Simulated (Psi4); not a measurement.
## Polarizability calculation of GeBNH6

- system: GeBNH6, SMILES B[NH][GeH3]
- method: HF/def2-TZVPPD, RHF (Psi4 1.11)

The geometry comes from this level: PBE0-D4/def2-TZVP.

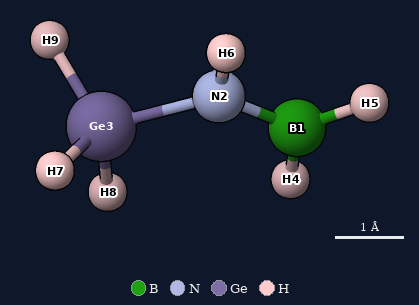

The input geometry (ball-and-stick view, seen at a tilt; atoms are numbered from 1 in the order of the input). Sticks mark near contacts. Bond lengths as drawn: B–H 1.20 Å, B–N 1.39 Å, Ge–H 1.53 to 1.54 Å, Ge–N 1.85 Å and H–N 1.01 Å.

The input (bgeh6n.py)
```python
import psi4

psi4.set_memory('1600 MB')
psi4.set_num_threads(1)
psi4.core.set_output_file('psi4.out', False)

mol = psi4.geometry("""
B     -0.874000     0.629500    -1.162900
N     -0.023300     0.687100    -0.062700
Ge     0.665200    -0.761400     0.866600
H     -1.217900    -0.440700    -1.581000
H     -1.249100     1.647000    -1.674800
H      0.253900     1.598400     0.272500
H      2.201600    -0.714800     0.804900
H      0.114900    -2.015200     0.184600
H      0.217300    -0.676000     2.335700
symmetry c1
""")

psi4.set_options({
    'basis': 'def2-TZVPPD',
    'reference': 'rhf',
    'puream': True,
    'scf_type': 'df',
})

result = psi4.properties('scf', properties=['dipole_polarizabilities'], molecule=mol)
print(f'scf energy: {result:.10f} Eh')
for k, v in sorted(psi4.core.scalar_variables().items()):
    print(f'{k:45s} {v:18.10f}')
```

Run on 1 thread of AMD EPYC (Zen 3), 24 GiB of memory available, shared host.

Launched with:
```bash
python bgeh6n.py
```

The program's output
```
=> Loading Basis Set <=

    Name: DEF2-TZVPPD
    Role: ORBITAL
    Keyword: BASIS

         ---------------------------------------------------------
                                   SCF
                              RHF Reference
                        1 Threads,   1525 MiB Core
         ---------------------------------------------------------

  ==> Geometry <==

    Molecular point group: c1
    Full point group: C1

    Geometry (in Angstrom), charge = 0, multiplicity = 1:

       Center              X                  Y                   Z               Mass
    ------------   -----------------  -----------------  -----------------  -----------------
         B           -1.250709671496     1.013740094631    -1.646074975798    11.009305360000
         N           -0.400009671496     1.071340094631    -0.545874975798    14.003074004430
         GE           0.288490328504    -0.377159905369     0.383425024202    73.921177761000
         H           -1.594609671496    -0.056459905369    -2.064174975798     1.007825032230
         H           -1.625809671496     2.031240094631    -2.157974975798     1.007825032230
         H           -0.122809671496     1.982640094631    -0.210674975798     1.007825032230
         H            1.824890328504    -0.330559905369     0.321725024202     1.007825032230
         H           -0.261809671496    -1.630959905369    -0.298574975798     1.007825032230
         H           -0.159409671496    -0.291759905369     1.852525024202     1.007825032230

  Running in c1 symmetry.

  Rotational constants: A =      1.07657  B =      0.13142  C =      0.12251 [cm^-1]
  Rotational constants: A =  32274.76807  B =   3939.92705  C =   3672.85690 [MHz]
  Nuclear repulsion =  177.534512165479441

  Charge       = 0
  Multiplicity = 1
  Electrons    = 50
  Nalpha       = 25
  Nbeta        = 25

  ==> Algorithm <==

  SCF Algorithm Type is DF.
  DIIS enabled.
  MOM disabled.
  Fractional occupation disabled.
  Guess Type is SAD.
  Energy threshold   = 1.00e-06
  Density threshold  = 1.00e-06
  Integral threshold = 1.00e-12

  ==> Primary Basis <==

  Basis Set: DEF2-TZVPPD
    Blend: DEF2-TZVPPD
    Number of shells: 86
    Number of basis functions: 230
    Number of Cartesian functions: 256
    Spherical Harmonics?: true
    Max angular momentum: 3

   => Loading Basis Set <=

    Name: (DEF2-TZVPPD AUX)
    Role: JKFIT
    Keyword: DF_BASIS_SCF

  ==> Integral Setup <==

  DFHelper Memory: AOs need 0.217 GiB; user supplied 1.118 GiB.
  SCF_SUBTYPE=INCORE selected. In-core MEM_DF algorithm will be used.
  Using in-core AOs.

  ==> MemDFJK: Density-Fitted J/K Matrices <==

    J tasked:                   Yes
    K tasked:                   Yes
    wK tasked:                   No
    Memory [MiB]:              1144
    Algorithm:                 Core
    Schwarz Cutoff:           1E-12
    Mask sparsity (%):       2.6238
    Fitting Condition:        1E-10

   => Auxiliary Basis Set <=

  Basis Set: (DEF2-TZVPPD AUX)
    Blend: DEF2-UNIVERSAL-JKFIT
    Number of shells: 146
    Number of basis functions: 526
    Number of Cartesian functions: 673
    Spherical Harmonics?: true
    Max angular momentum: 5

  Minimum eigenvalue in the overlap matrix is 3.0966423504E-05.
  Reciprocal condition number of the overlap matrix is 2.8753444933E-06.
    Using symmetric orthogonalization.

  ==> Pre-Iterations <==

  SCF Guess: Superposition of Atomic Densities via on-the-fly atomic UHF (no occupation information).

   -------------------------
    Irrep   Nso     Nmo
   -------------------------
     A        230     230
   -------------------------
    Total     230     230
   -------------------------

  ==> Iterations <==

                           Total Energy        Delta E     RMS |[F,P]|

   @DF-RHF iter SAD: -2153.62002661177758   -2.15362e+03   0.00000e+00
   @DF-RHF iter   1: -2156.73778504143002   -3.11776e+00   1.20301e-02 ADIIS/DIIS
   @DF-RHF iter   2: -2157.23428982462974   -4.96505e-01   1.11101e-02 ADIIS/DIIS
   @DF-RHF iter   3: -2158.05640799423554   -8.22118e-01   4.71348e-04 ADIIS/DIIS
   @DF-RHF iter   4: -2158.06182341559816   -5.41542e-03   1.38536e-04 ADIIS/DIIS
   @DF-RHF iter   5: -2158.06231644737409   -4.93032e-04   4.46508e-05 DIIS
   @DF-RHF iter   6: -2158.06237999604218   -6.35487e-05   1.12133e-05 DIIS
   @DF-RHF iter   7: -2158.06238679351054   -6.79747e-06   3.07703e-06 DIIS
   @DF-RHF iter   8: -2158.06238743984522   -6.46335e-07   6.12647e-07 DIIS
  Energy and wave function converged.

  ==> Post-Iterations <==

    Orbital Energies [Eh]
    ---------------------

    Doubly Occupied:

       1A   -405.242672     2A    -52.149347     3A    -46.237189
       4A    -46.237071     5A    -46.237028     6A    -15.548866
       7A     -7.584305     8A     -7.193401     9A     -5.169618
      10A     -5.169139    11A     -5.168992    12A     -1.646613
      13A     -1.644150    14A     -1.643839    15A     -1.640326
      16A     -1.639807    17A     -1.139961    18A     -0.744587
      19A     -0.706503    20A     -0.591182    21A     -0.528364
      22A     -0.501109    23A     -0.479718    24A     -0.445797
      25A     -0.418593

    Virtual:

      26A      0.054508    27A      0.081083    28A      0.091462
      29A      0.104479    30A      0.114204    31A      0.124068
      32A      0.127476    33A      0.145095    34A      0.153665
      35A      0.163564    36A      0.165297    37A      0.175204
      38A      0.184501    39A      0.192861    40A      0.224924
      41A      0.239177    42A      0.241980    43A      0.245072
      44A      0.261559    45A      0.267097    46A      0.282508
      47A      0.282759    48A      0.283651    49A      0.287632
      50A      0.315179    51A      0.328348    52A      0.338758
      53A      0.342457    54A      0.354035    55A      0.365043
      56A      0.366295    57A      0.370151    58A      0.386595
      59A      0.407105    60A      0.410625    61A      0.421206
      62A      0.425382    63A      0.436588    64A      0.459586
      65A      0.465644    66A      0.495416    67A      0.525151
      68A      0.528426    69A      0.552113    70A      0.558748
      71A      0.563920    72A      0.579968    73A      0.596866
      74A      0.608257    75A      0.608885    76A      0.624898
      77A      0.643141    78A      0.655724    79A      0.658110
      80A      0.688189    81A      0.695907    82A      0.729243
      83A      0.750198    84A      0.770248    85A      0.800542
      86A      0.801138    87A      0.824283    88A      0.857681
      89A      0.862487    90A      0.905837    91A      0.943758
      92A      0.948815    93A      0.951359    94A      0.982412
      95A      1.048501    96A      1.056572    97A      1.107110
      98A      1.115881    99A      1.126817   100A      1.158037
     101A      1.201284   102A      1.210989   103A      1.222028
     104A      1.227452   105A      1.249042   106A      1.271687
     107A      1.300897   108A      1.319285   109A      1.325000
     110A      1.334928   111A      1.355391   112A      1.394643
     113A      1.402017   114A      1.430093   115A      1.448014
     116A      1.464406   117A      1.508371   118A      1.534689
     119A      1.543006   120A      1.563295   121A      1.581315
     122A      1.600463   123A      1.657159   124A      1.669011
     125A      1.688170   126A      1.737053   127A      1.741314
     128A      1.809322   129A      1.821453   130A      1.835025
     131A      1.869118   132A      1.935168   133A      1.949157
     134A      1.964802   135A      2.039632   136A      2.186406
     137A      2.257105   138A      2.276242   139A      2.293901
     140A      2.351700   141A      2.363243   142A      2.427551
     143A      2.458052   144A      2.522306   145A      2.544296
     146A      2.718656   147A      2.797855   148A      2.872674
     149A      2.876250   150A      2.989779   151A      3.011646
     152A      3.032707   153A      3.091039   154A      3.117084
     155A      3.174013   156A      3.178923   157A      3.197300
     158A      3.214696   159A      3.251363   160A      3.325753
     161A      3.411741   162A      3.451525   163A      3.489557
     164A      3.509685   165A      3.513648   166A      3.606473
     167A      3.610334   168A      3.661274   169A      3.665570
     170A      3.694589   171A      3.716914   172A      3.779549
     173A      3.828721   174A      3.903129   175A      3.919379
     176A      3.941261   177A      3.958293   178A      3.976519
     179A      4.047605   180A      4.062549   181A      4.069578
     182A      4.088807   183A      4.100254   184A      4.217075
     185A      4.242464   186A      4.268348   187A      4.271091
     188A      4.276584   189A      4.307093   190A      4.313194
     191A      4.353844   192A      4.369309   193A      4.438943
     194A      4.443349   195A      4.457512   196A      4.488474
     197A      4.519493   198A      4.556381   199A      4.568293
     200A      4.604531   201A      4.669007   202A      4.705156
     203A      4.737125   204A      4.798980   205A      4.891891
     206A      4.898938   207A      4.943080   208A      4.954279
     209A      4.983047   210A      5.073518   211A      5.095063
     212A      5.127399   213A      5.201079   214A      5.287432
     215A      5.331430   216A      5.413098   217A      5.434747
     218A      5.549004   219A      5.594870   220A      5.606020
     221A      5.704856   222A      5.907140   223A      6.017109
     224A      6.112983   225A      6.321814   226A      6.515441
     227A      6.939166   228A      7.160670   229A     16.914474
     230A     34.026896

    Final Occupation by Irrep:
              A
    DOCC [    25 ]
    NA   [    25 ]
    NB   [    25 ]

  @DF-RHF Final Energy: -2158.06238743984522

   => Energetics <=

    Nuclear Repulsion Energy =            177.5345121654794411
    One-Electron Energy =               -3359.7780473213369987
    Two-Electron Energy =                1024.1811477160124468
    Total Energy =                      -2158.0623874398452244

Computation Completed

Properties will be evaluated at   0.000000,   0.000000,   0.000000 [a0]

Properties computed using the SCF density matrix

 Multipole Moments:

 ------------------------------------------------------------------------------------
     Multipole            Electronic (a.u.)      Nuclear  (a.u.)        Total (a.u.)
 ------------------------------------------------------------------------------------

 L = 1.  Multiply by 2.5417464519 to convert [e a0] to [Debye]
 Dipole X            :          3.6866388           -3.3287215            0.3579173
 Dipole Y            :         -4.1084650            4.1632646            0.0547996
 Dipole Z            :          4.8826066           -4.4201616            0.4624449
 Magnitude           :                                                    0.5873356

 ------------------------------------------------------------------------------------

         ---------------------------------------------------------
                       CPSCF Linear Response Solver
         ---------------------------------------------------------

   ==> Requested Responses <==

    Dipole polarizabilities

   ==> Coupled-Perturbed RHF Solver <==

    Maxiter             =         100
    Convergence         =   1.000E-06
    Number of equations =           3
   -----------------------------------------------------
     Iter   Residual RMS      Max RMS  Remain  Time [s]
   -----------------------------------------------------
    Guess      1.961e+00    1.992e+00       3         0
        1      6.378e-01    6.599e-01       3         1
        2      1.805e-01    2.126e-01       3         2
        3      6.365e-02    6.949e-02       3         2
        4      2.021e-02    2.268e-02       3         3
        5      6.184e-03    6.829e-03       3         4
        6      1.997e-03    2.308e-03       3         5
        7      5.589e-04    8.020e-04       3         5
        8      1.785e-04    1.824e-04       3         6
        9      3.923e-05    4.328e-05       3         7
       10      8.379e-06    1.054e-05       3         8
       11      1.717e-06    2.000e-06       3         8
       12      3.496e-07    3.563e-07       0         9
   -----------------------------------------------------

    Solver has converged.

   ==> Response Properties <==

    => Dipole polarizabilities <=

              X          Y          Z
    ----- ---------- ---------- ----------
      X     49.80149   -2.43623    6.87796
      Y     -2.43623   50.85831   -3.31729
      Z      6.87796   -3.31729   53.53209

	total time  =         13 seconds =       0.22 minutes
```

Standard output
```
scf energy: -2158.0623874398 Eh
CURRENT ENERGY                                  -2158.0623874398
CURRENT REFERENCE ENERGY                        -2158.0623874398
DD SOLVATION ENERGY                                 0.0000000000
DIPOLE POLARIZABILITY XX                           49.8014880090
DIPOLE POLARIZABILITY XY                           -2.4362301028
DIPOLE POLARIZABILITY XZ                            6.8779616564
DIPOLE POLARIZABILITY YX                           -2.4362289405
DIPOLE POLARIZABILITY YY                           50.8583090208
DIPOLE POLARIZABILITY YZ                           -3.3172917363
DIPOLE POLARIZABILITY ZX                            6.8779611281
DIPOLE POLARIZABILITY ZY                           -3.3172930324
DIPOLE POLARIZABILITY ZZ                           53.5320872076
HF KINETIC ENERGY                                2157.8644087627
HF POTENTIAL ENERGY                             -4315.9267962026
HF TOTAL ENERGY                                 -2158.0623874398
HF VIRIAL RATIO                                     2.0000917475
NUCLEAR REPULSION ENERGY                          177.5345121655
ONE-ELECTRON ENERGY                             -3359.7780473213
PCM POLARIZATION ENERGY                             0.0000000000
PE ENERGY                                           0.0000000000
SCF ITERATION ENERGY                            -2158.0623874398
SCF ITERATIONS                                      8.0000000000
SCF TOTAL ENERGY                                -2158.0623874398
TWO-ELECTRON ENERGY                              1024.1811477160
```

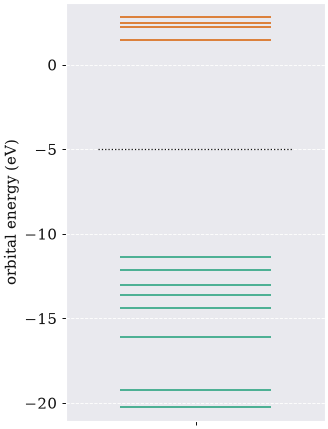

Orbital energies near the frontier; the dotted line parts filled from empty levels, and levels within 0.02 eV of each other stand side by side. Highest filled −11.39 eV, lowest empty 1.48 eV, 12.87 eV apart.

Key numbers

| quantity | value |
| --- | --- |
| outcome | converged |
| total energy | −2158.062387 hartree |
| basis functions | 230 |
| HOMO | −11.39 eV |
| LUMO | 1.48 eV |
| dipole moment | 1.49 D |
| wall time | 15 s |
| peak memory | 0.47 GiB |
